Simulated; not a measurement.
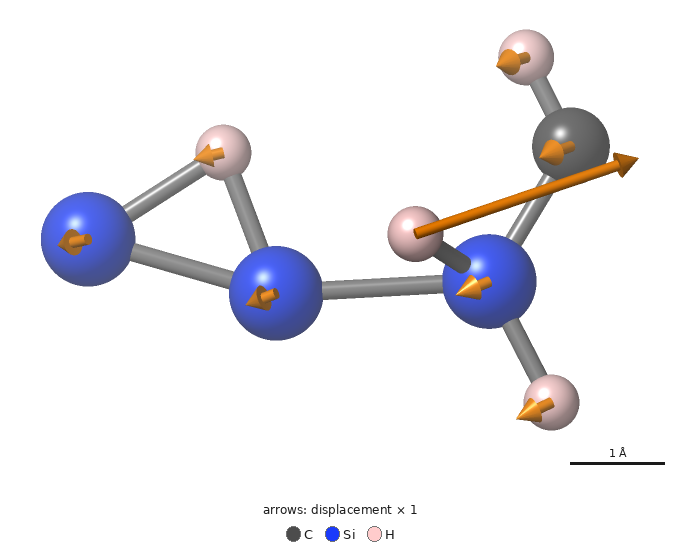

This is a relaxation of CH4Si3. The starting structure is drawn; orange arrows show the displacements, at their true length. The two geometries are superimposed by the best rigid fit.

Style: ball-and-stick. Shown at a tilt.



Level of theory: RKS PBE-D4/def2-SVP.

Input
```yaml
crystal:
  periodic: [false, false, false]
  atoms:
    - {symbol: C, position_ang: [-0.311334, 1.533591, -0.752840]}
    - {symbol: Si, position_ang: [0.879587, 0.471531, -0.147661]}
    - {symbol: Si, position_ang: [0.412016, -1.574650, 0.782035]}
    - {symbol: Si, position_ang: [-0.677868, -3.248520, 1.475122]}
    - {symbol: H, position_ang: [-1.368040, 1.297294, -0.730505]}
    - {symbol: H, position_ang: [0.268762, 0.389916, 1.131648]}
    - {symbol: H, position_ang: [2.321952, 0.806425, -0.181271]}
    - {symbol: H, position_ang: [-1.210656, -1.778662, 0.738335]}
basis:
  gaussian: {orbitals: def2-SVP}
hamiltonian: {xc: pbe, dispersion: d4}
relax: {f_tol: 0.03, max_steps: 250}
```

Command:
```bash
dft run in.yaml --threads 2 --pin off --events-out ev --progress --plain --max-ram 4352MiB
```

Q: What happened in the run?

A: After 26 accepted moves (29 points after the start) the energy has fallen by 3.762 eV. Largest force component: 2.6 eV/Å at the start, 0.026 eV/Å at the end. The line search rejected the trial steps at points 24, 25, 28 of the run, counted from 0. The forces were under the threshold at step 26 (counted from 0), but the run went on from there. H6 moves most after the best rigid fit: 2.61 Å. Largest moves by element: H 2.61 Å, C 0.54 Å, Si 0.48 Å. Among the contacts that change: Si3–H6 2.001 → 4.585 Å, C1–H6 2.279 → 1.103 Å, Si2–H6 1.420 → 2.487 Å, Si3–Si4 2.114 → 2.149 Å. New bonds form, among them: C1–H6 (2.28 → 1.10 Å). Bonds break, among them: Si2–H6 (1.42 → 2.49 Å).

Run time: a run of the calculation behind this (8 atoms in its input) needed 63 s of wall time on 2 threads of Intel Xeon Platinum 8259CL. The host was shared, so the time is rough. The program was a development build.
